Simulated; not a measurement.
B$_{3}$C$_{2}$Br: single-point calculation

System: B$_{3}$C$_{2}$Br (P-6m2, 6 atoms in the cell).
Method: DFT PBE, scalar-relativistic, plane waves, PAW, spin-polarised.

The structure was made by a generator, so it may or may not be a known phase. Figures and captions count atoms from 1; the log counts them from 0 in places.

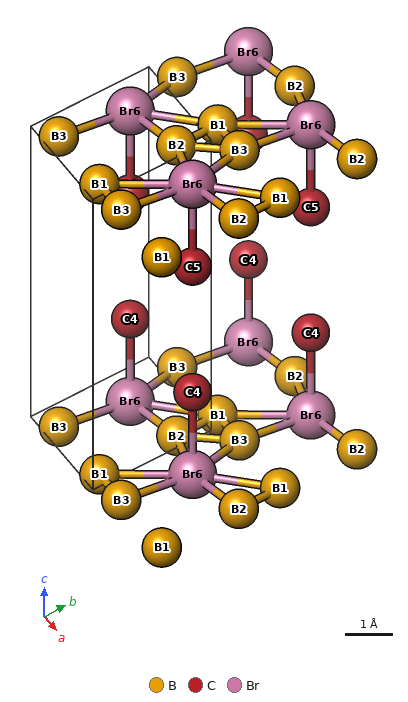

Figure 1. The structure as given in the input (ball-and-stick view of the cell of the calculation, repeated 2 × 2 × 1, seen at an oblique angle; atoms are numbered from 1 in the order of the input).

## The input
```yaml
crystal:
  lattice:
    - [3.95393456, 0.0, 0.0]
    - [-1.97696728, 3.42420777, 0.0]
    - [0.0, 0.0, 6.90833422]
  atoms:
    - { symbol: B, position: [0.88364936, 0.11635064, 0.0] }
    - { symbol: B, position: [0.88364936, 0.76729872, 0.0] }
    - { symbol: B, position: [0.23270128, 0.11635064, 0.0] }
    - { symbol: C, position: [0.33333333, 0.66666667, 0.28351114], spin: 1.0 }
    - { symbol: C, position: [0.33333333, 0.66666667, 0.71648886], spin: 1.0 }
    - { symbol: Br, position: [0.33333333, 0.66666667, 0.0] }
basis:
  ecutwfc: 420
kpoints:
  mp_grid: { grid: [6, 6, 4] }
hamiltonian:
  xc: pbe
scf:
  occupations: { method: gaussian, width: 0.1 }
  lower_state_search: "off"
output:
  forces: true
  stress: true
  eigenvalues: true
  populations: true
magnetization:
  spin_polarized: true
```

Run as:
```bash
dft run input.yaml --threads 1 --pin off --max-ram 2560MiB --backend cpu --events-out ev --progress --plain --runs-dir out
```

## Output
```
Engine: dft, aarch64-unknown-linux-gnu
Pseudopotentials: kind: paw
Pseudopotential: B, paw, valence charge 3, recommended cutoff 420 eV (normal), B.paw
Pseudopotential: C, paw, valence charge 4, recommended cutoff 420 eV (normal), C.paw
Pseudopotential: Br, paw, valence charge 7, recommended cutoff 420 eV (normal), Br.paw
Functional definition: PBE
  parameter kappa = 0.804
  parameter beta = 0.06672455060314922
  exchange = pbe_x(kappa = kappa, mu = beta*pi^2/3)
  correlation = pbe_c(beta = beta)
Crystal: 6 atoms, lattice volume = 93.533 Å³
Basis set: ecut = 420 eV, 1835 PW (Γ), exchange–correlation on 54×54×96 points (8 copies of the dense FFT grid, shifted against one another)
Bands: 19, of which v1, the nominal top of the filled ones, is band 12 counted from 1 (11 counted from 0)
Symmetry: 12 space group operations
Space group: P-6m2 (ITA 187), of the structure as read, at distance tolerance 4.5e-5 Å
Magnetic group: BNS 187.209 (UNI 1439), of the structure as read, at distance tolerance 4.5e-5 Å
k-points: 21 of 144 (time reversal used)
Non-local potential: B, projectors of the file, l = 0: 2, l = 1: 2, l = 2: 1
Non-local potential: C, projectors of the file, l = 0: 2, l = 1: 2, l = 2: 1
Non-local potential: Br, projectors of the file, l = 0: 2, l = 1: 2, l = 2: 2
PAW form: soft (Blöchl's): semilocal exchange-correlation on the pseudo side does not see the compensation charge
PAW one-centre angular grid: B, 110 points (default); XC on 64 Gauss nodes
PAW one-centre angular grid: C, 110 points (default); XC on 64 Gauss nodes
PAW one-centre angular grid: Br, 110 points (default); XC on 64 Gauss nodes
Initial density: superposition of atomic densities (chi_scale 0.1, normalization cell, long waves kept (reshape's long-wave potential 0.14 eV rms))
Starting moments: Σ|m| = 2 μB on 2 of 6 sites
Initial wavefunctions: pseudopotential atomic-orbital guess
Functional: x = pbe(κ = 0.804, μ = 0.2195149727645171), c = pbe(β = 0.06672455060314922)
SCF iter   1: F=—  HF=-3733.712186 eV  |F-HF|=—  |Δ(HF+E_count)|=         —  Δρ=6.28e-2 (↑6.28e-2 ↓6.27e-2)  dr2=2.41e1  dr2_m=5.26e-2  M=1.758 μB ∫|m|=1.866 μB  β_m=0.30  ethr=3.10e-3  ⟨swp⟩=7.3  Hψ=4967  notcnv=0
preconditioner: auto → Kerker (q_TF=auto, 2.175 Å⁻¹)  [metal: Δε(μ)=0.004 eV  Ē_g=9.174 eV  σ=0.100 eV  W_gap=0.02  n_scr=22 (ndim 8)  ℏωp=18.1 eV  f_vac=0.127  D(μ)=4.18/eV (n_scr^D=36)]
spin=Collinear: Kerker preconditioning applied to the charge; magnetization (m = ρ↑ − ρ↓) channel mixes plain (no charge-response kernel on spin).
SCF iter   2: F=—  HF=-3728.981601 eV  |F-HF|=—  |Δ(HF+E_count)|=    4.73e0  Δρ=4.06e-2 (↑4.06e-2 ↓3.88e-2)  dr2=8.65e0  dr2_m=5.76e-2  M=2.102 μB ∫|m|=2.195 μB  β_m=1.00  ethr=3.10e-3  ⟨swp⟩=3.0  Hψ=1931  notcnv=0  defer=74
SCF iter   3: F=—  HF=-3726.131489 eV  |F-HF|=—  |Δ(HF+E_count)|=    2.85e0  Δρ=1.24e-2 (↑1.24e-2 ↓8.82e-3)  dr2=5.58e-1  dr2_m=1.52e-2  M=2.285 μB ∫|m|=2.377 μB  β_m=1.00  ethr=3.10e-3  ⟨swp⟩=4.0  Hψ=2176  notcnv=0  defer=70
SCF iter   4: F=—  HF=-3725.985549 eV  |F-HF|=—  |Δ(HF+E_count)|=   1.46e-1  Δρ=4.67e-3 (↑4.67e-3 ↓3.80e-3)  dr2=5.26e-2  dr2_m=1.57e-3  M=2.327 μB ∫|m|=2.395 μB  β_m=1.00  ethr=2.33e-3  ⟨swp⟩=2.6  Hψ=1593  notcnv=0  defer=72
SCF iter   5: F=—  HF=-3725.979918 eV  |F-HF|=—  |Δ(HF+E_count)|=   5.63e-3  Δρ=2.00e-3 (↑2.00e-3 ↓1.71e-3)  dr2=1.09e-2  dr2_m=1.91e-4  M=2.353 μB ∫|m|=2.404 μB  β_m=0.30  ethr=2.19e-4  ⟨swp⟩=2.4  Hψ=1257  notcnv=0  defer=72
Mixer restart at iter 5: flushing history
spin-set hold released at iteration 5 (site moments contracting): the magnetisation degrees of freedom join the quasi-Newton model from the next iteration; the mixer history was flushed
SCF iter   6: F=—  HF=-3725.983669 eV  |F-HF|=—  |Δ(HF+E_count)|=   3.75e-3  Δρ=1.45e-3 (↑1.45e-3 ↓1.28e-3)  dr2=6.11e-3  dr2_m=2.32e-4  M=2.366 μB ∫|m|=2.420 μB  β_m=0.62  ethr=4.55e-5  ⟨swp⟩=1.0  Hψ=751  notcnv=0  defer=72
SCF iter   7: F=—  HF=-3725.988187 eV  |F-HF|=—  |Δ(HF+E_count)|=   4.52e-3  Δρ=7.65e-4 (↑7.65e-4 ↓6.73e-4)  dr2=2.29e-3  dr2_m=1.45e-4  M=2.391 μB ∫|m|=2.446 μB  β_m=0.81  ethr=2.54e-5  ⟨swp⟩=1.3  Hψ=760  notcnv=0  defer=72
SCF iter   8: F=—  HF=-3725.989033 eV  |F-HF|=—  |Δ(HF+E_count)|=   8.46e-4  Δρ=3.36e-4 (↑3.36e-4 ↓2.05e-4)  dr2=5.73e-4  dr2_m=4.10e-5  M=2.420 μB ∫|m|=2.476 μB  β_m=0.91  ethr=9.54e-6  ⟨swp⟩=2.3  Hψ=1114  notcnv=0  defer=72
SCF iter   9: F=—  HF=-3725.989119 eV  |F-HF|=—  |Δ(HF+E_count)|=   8.57e-5  Δρ=1.06e-4 (↑1.06e-4 ↓7.42e-5)  dr2=8.85e-5  dr2_m=2.96e-6  M=2.431 μB ∫|m|=2.487 μB  β_m=0.95  ethr=2.39e-6  ⟨swp⟩=2.5  Hψ=1122  notcnv=0  defer=72
SCF iter  10: F=—  HF=-3725.989152 eV  |F-HF|=—  |Δ(HF+E_count)|=   3.37e-5  Δρ=2.94e-5 (↑2.94e-5 ↓2.80e-5)  dr2=1.13e-5  dr2_m=1.18e-8  M=2.436 μB ∫|m|=2.492 μB  β_m=0.98  ethr=3.69e-7  ⟨swp⟩=2.3  Hψ=1138  notcnv=0  defer=72
SCF iter  11: F=—  HF=-3725.989162 eV  |F-HF|=—  |Δ(HF+E_count)|=   1.02e-5  Δρ=1.63e-5 (↑1.63e-5 ↓1.09e-5)  dr2=6.72e-7  dr2_m=1.05e-7  M=2.436 μB ∫|m|=2.492 μB  β_m=0.99  ethr=4.70e-8  ⟨swp⟩=2.2  Hψ=1018  notcnv=0  defer=72
iter 12 did not close the SCF: its close was put off for a magnetic moment that had not settled (scf_convergence_deferred on its scf_iter line)
SCF iter  12: F=-3725.989164 eV  HF=-3725.989164 eV  |F-HF|=3.74e-8  |Δ(HF+E_count)|=   1.22e-6  Δρ=5.37e-6 (↑5.37e-6 ↓3.78e-6)  dr2=2.78e-8  dr2_m=1.44e-8  M=2.435 μB ∫|m|=2.491 μB  β_m=0.99  ethr=4.17e-10  ⟨swp⟩=11.2  Hψ=5321  notcnv=0
iter 13 did not close the SCF: its close was put off for a magnetic moment that had not settled (scf_convergence_deferred on its scf_iter line)
SCF iter  13: F=-3725.989164 eV  HF=-3725.989164 eV  |F-HF|=1.02e-8  |Δ(HF+E_count)|=   5.78e-8  Δρ=2.41e-6 (↑2.41e-6 ↓1.82e-6)  dr2=2.00e-9  dr2_m=3.46e-9  M=2.435 μB ∫|m|=2.491 μB  β_m=1.00  ethr=1.16e-10  ⟨swp⟩=2.0  Hψ=2620  notcnv=0
SCF iter  14: F=-3725.989164 eV  HF=-3725.989164 eV  |F-HF|=1.28e-9  |Δ(HF+E_count)|=   1.61e-8  Δρ=5.42e-7 (↑5.42e-7 ↓5.34e-7)  dr2=5.52e-10  dr2_m=1.63e-10  M=2.435 μB ∫|m|=2.490 μB  ethr=8.32e-12  ⟨swp⟩=1.2  Hψ=2481  notcnv=0
SCF 1 converged in 14 iterations: F = -3725.989164 eV  dr2 = 5.52e-10
  greatest PAW one-centre occupation: 0.914 electrons in one spin orbital (limit 2), on the Br atom at site 5 (counted from 0), in its partial waves of l = 0
```

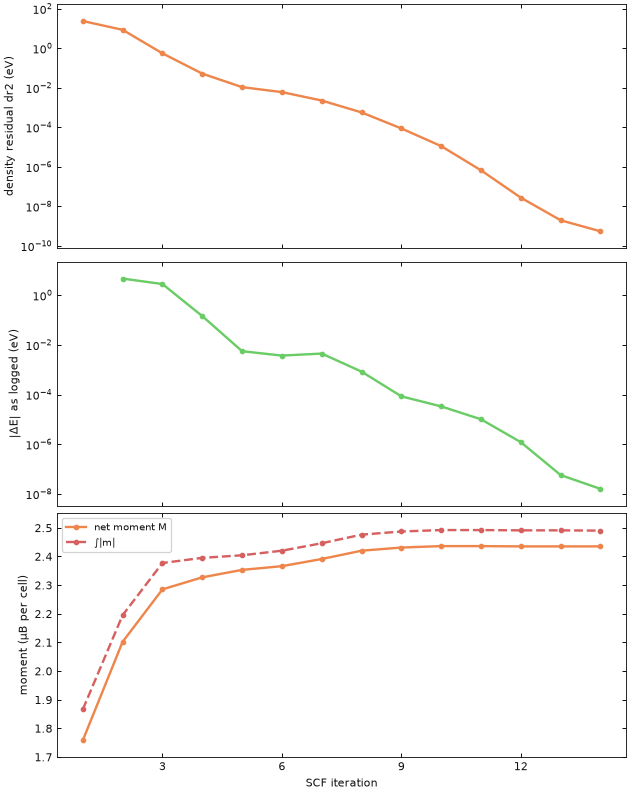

Figure 2. Convergence of the self-consistent field: density residual dr2, size of the energy change and magnetic moment against the SCF iteration. The residual falls at every step. The net moment goes from 1.8 to 2.4 μB per cell.

```
SCF converged after 14 iterations
Magnetization: 2.4350 μB (13.2175 up, 10.7825 down)
Absolute magnetization: 2.4922 μB (∫|ρ↑−ρ↓|, with the PAW one-centre terms)
Spin contamination: 0.0713 ħ² per cell (⟨S²⟩ above its minimum at these occupations)
Per-site moments (μB) at R_I (Å): [(0.0048767889436254, 0.5693029851894892), (0.004876788943625389, 0.5693029851894892), (0.004876788943625412, 0.5693029851894892), (0.6920971501512979, 0.8079182554629495), (0.6920971501512981, 0.8079182554629495), (-0.0066617683351495515, 0.8079182554629495)]
Free energy (F): -3725.989164 eV
Harris-Foulkes:  -3725.989164 eV  (|F-HF|=1.28e-9)
Internal energy: -3725.971886 eV  (E = F + TS)
E sigma→0 (E₀):  -3725.980525 eV
Entropy (-TS):   -0.017278 eV (-2.880 meV/atom)
Fermi energy:    3.437381 eV
--- Per-component energies (eV) ---
  E_band       = -97.029987
  E_kinetic    = 456.218839
  E_local      = -1281.722902  (includes V_loc(G=0)·N_el)
  E_nonlocal   = 171.575482
  E_hartree    = 460.380811
  E_xc         = -453.447039
  E_vxc        = -332.596141  (∫ρ·V_xc dr)
  E_paw        = -2680.807440  (= ΣΔE_a)
  E_vpaw       = -31.266857  (= ΣTr[D̂ρ^β])
  E_aug_tail   = -0.000006  (compensation charges beyond the density's cutoff)
  E_ewald      = -398.169630
  E_smearing   = -0.017278  (= −TS)
  E_closure    = -0.000000  (closes the sum)
  Σ components = -3725.989164   (vs F -3725.989164, Δ=0.00e0)
--- Forces (eV/Å), atoms counted from 1 ---
  atom   1  B     -9.97379986     5.75837604     0.00000000
  atom   2  B      0.00000000   -11.51675207    -0.00000000
  atom   3  B      9.97379986     5.75837604     0.00000000
  atom   4  C     -0.00000000    -0.00000000     0.37038177
  atom   5  C     -0.00000000    -0.00000000    -0.37038177
  atom   6  Br     0.00000000     0.00000000     0.00000000
  max |Σ_I F_I| component: 4.14e-15 eV/Å
--- Stress (GPa, compression-positive) ---
       48.257359      -0.000000       0.000000
        0.000000      48.257359       0.000000
        0.000000       0.000000       0.362691
  P = ⅓ Tr σ = 32.2925 GPa (322.925 kbar)
--- Band table (eV; the first three rows and the last of 42) ---
  k-point 0 ↑: bands = ["-18.2881", "-9.5123", "-8.2155", "-7.7087", "-7.7087", "-5.2948", "-1.0513", "0.0739", "1.0691", "1.1781", "1.1781", "2.7294", "2.7294", "3.2611", "3.6021", "3.6021", "8.3838", "8.3838", "10.4397"]
  k-point 1 ↑: bands = ["-18.2878", "-9.5399", "-8.2128", "-7.7086", "-7.7086", "-5.1088", "-1.5066", "0.1476", "0.8860", "1.1801", "1.1801", "2.6452", "2.6452", "3.7120", "3.7120", "4.0415", "8.3706", "8.3706", "9.7929"]
  k-point 2 ↑: bands = ["-18.2875", "-9.5666", "-8.2102", "-7.7084", "-7.7084", "-4.8907", "-1.9435", "0.1978", "0.7774", "1.1821", "1.1821", "2.5751", "2.5751", "3.8085", "3.8085", "4.8402", "8.3574", "8.3574", "9.0605"]
  k-point 20 ↓: bands = ["-17.7488", "-11.3178", "-8.7607", "-8.1771", "-3.4023", "-3.3540", "-1.1702", "-0.4012", "0.0175", "1.9918", "2.0660", "4.9142", "4.9657", "5.0731", "5.9837", "7.2889", "7.6871", "7.7463", "8.5552"]
--- Löwdin populations: 6 sites ---
  site symbol       q [e]    m [muB]
     0      B      3.2512    -0.0020
     1      B      3.2512    -0.0020
     2      B      3.2512    -0.0020
     3      C      4.3180     1.2216
     4      C      4.3180     1.2216
     5     Br      5.0729    -0.0403
  spilling = 0.022392 (of n_electrons = 24.000000)
```

## File populations.tsv
```
# site	symbol	l	j	q_up	q_dn
# orbitals = lowdin
# n_electrons = 24.000000
# spilling = 0.022392
0	B	0_2S	-	0.366754	0.373797
0	B	1_2P	-	1.257841	1.252809
1	B	0_2S	-	0.366754	0.373797
1	B	1_2P	-	1.257841	1.252809
2	B	0_2S	-	0.366754	0.373797
2	B	1_2P	-	1.257841	1.252809
3	C	0_2S	-	0.948723	0.933351
3	C	1_2P	-	1.821116	0.614851
4	C	0_2S	-	0.948723	0.933351
4	C	1_2P	-	1.821116	0.614851
5	Br	0_4S	-	0.719437	0.735711
5	Br	1_4P	-	1.796847	1.820895
```

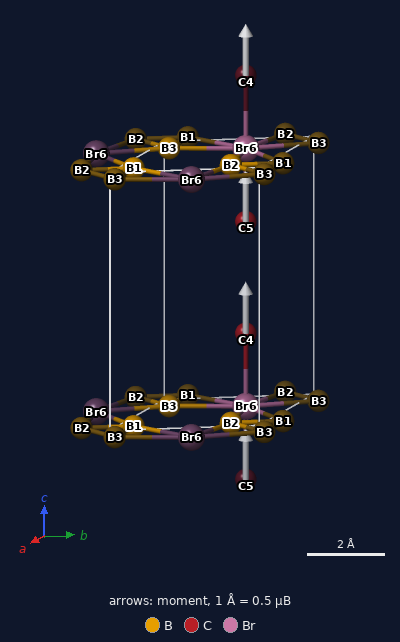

Figure 3. Magnetic moments of the sites as white arrows (ball-and-stick view of the cell of the calculation, seen slightly off an axis; neighbours outside the cell are drawn fainter; atoms are numbered from 1 in the order of the input); small moments hardly show. The run is collinear, so the axis drawn is arbitrary. Site moments: C4, C5 (0.69 μB). They are counted near the atoms and needn't add up to the moment of the cell.

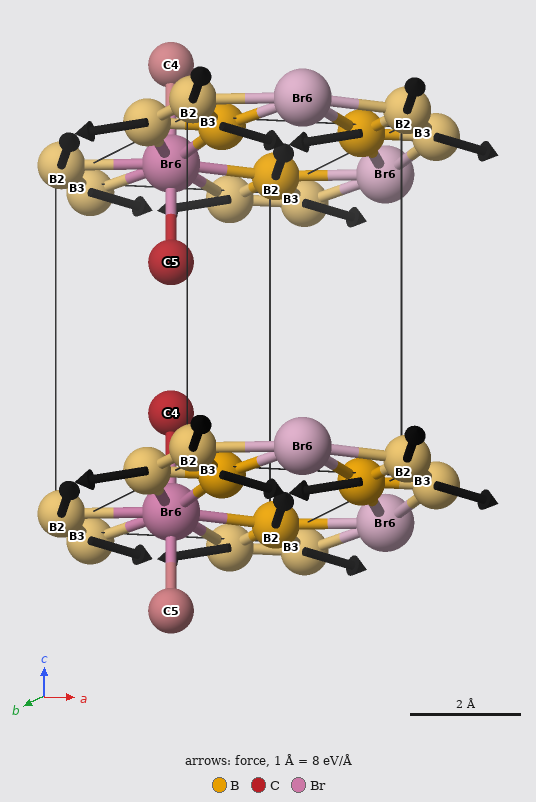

Figure 4. Forces on the atoms as black arrows (ball-and-stick view of the cell of the calculation, seen at an oblique angle; neighbours outside the cell are drawn fainter; atoms are numbered from 1 in the order of the input); the smallest are left out. The largest act on all 3 B atoms (11.52 eV/Å). The geometry is not a stationary point of this energy.

## Summary

| quantity | value |
| --- | --- |
| outcome | converged |
| space group (tolerance 0.01 Å) | P-6m2 (187) |
| electrons treated | 24 |
| free energy | −3725.9892 eV |
| Fermi energy | 3.437 eV |
| gap on the k-point mesh | none (metallic) |
| net moment of the cell | 2.43 μB |
| integrated absolute moment | 2.49 μB |
| pressure | 32.29 GPa |
| largest force (length of the vector) | 11.517 eV/Å |
| hardware | 1 thread of Arm Neoverse V2, 24 GiB of memory available, shared host |
| wall time | 10 s |
| peak memory | 0.33 GiB |
